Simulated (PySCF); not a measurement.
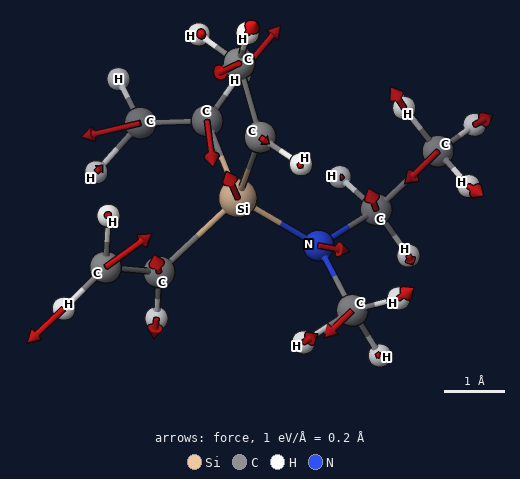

Starting geometry of C$_{9}$H$_{17}$NSi with the computed forces as red arrows. A ball-and-stick model, seen at a tilt.

The start comes from GFN2-xTB. Its atoms were then displaced at random by about 0.03 Å.

Computed with PBE0-D3(BJ)/def2-SVP geometry optimisation, gas phase (PySCF 2.14.0, density-fitted response routines). 

Is this structure relaxed? If not, where do the atoms go?

Answer. It isn't relaxed: the largest force vector, on C atoms, is 5.58 eV/Å. The final displacements have little in common with the starting forces (cosine between the two patterns 0.26). After 10 geometry steps the energy has fallen by 1.713 eV. The largest move after the best rigid fit is that of an H atom, 0.30 Å. By element the largest moves are H 0.30 Å, C 0.18 Å, N 0.07 Å, Si 0.07 Å. Near-neighbour distances that change, for instance: C–H 0.983 → 1.099 Å, C–Si 1.984 → 1.881 Å, C–C 1.609 → 1.525 Å, N–Si 1.671 → 1.744 Å. Among the angles between lasting bonds that change: C–C–H 112.9° → 121.4°, C–C–H 130.1° → 122.6°, Si–C–C 130.3° → 124.1°.

Cost: the PBE0-D3(BJ)/def2-SVP geometry optimisation behind this (28 atoms in its input) took 2.1 min of wall time on 2 threads of AMD EPYC 9R45, with a peak memory of 1.4 GiB. The host was shared, so the time is rough.
